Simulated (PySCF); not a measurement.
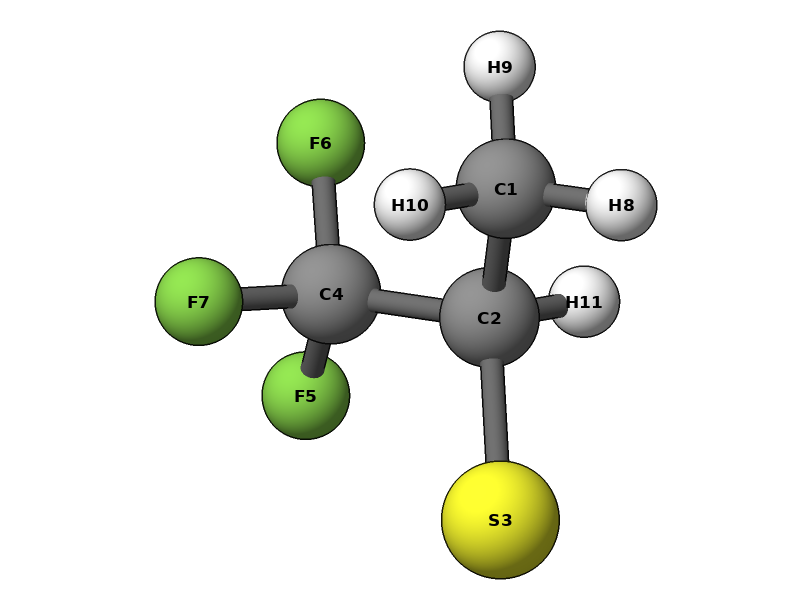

The questions are on isotropic NMR shieldings of the C atoms. Charge −1, singlet. The computed structure is the end point of a GFN2-xTB optimisation. No frequency run is at hand to confirm it as a minimum. Level of theory: GIAO PBE0/pcSseg-1 NMR shielding, non-relativistic, gas phase (PySCF 2.14.0).

List the isotropic NMR shieldings of the C atoms.

```json
{"atom": "C1", "σ (ppm)": "159.6"}
{"atom": "C2", "σ (ppm)": "139.9"}
{"atom": "C4", "σ (ppm)": "44.9"}
```

Run time: the PBE0/pcSseg-1 NMR shielding run behind this (11 atoms in its input) took 14 s of wall time on one thread of Arm Neoverse V1, with a peak memory of 0.7 GiB. The host was shared with other jobs, which can slow a run.
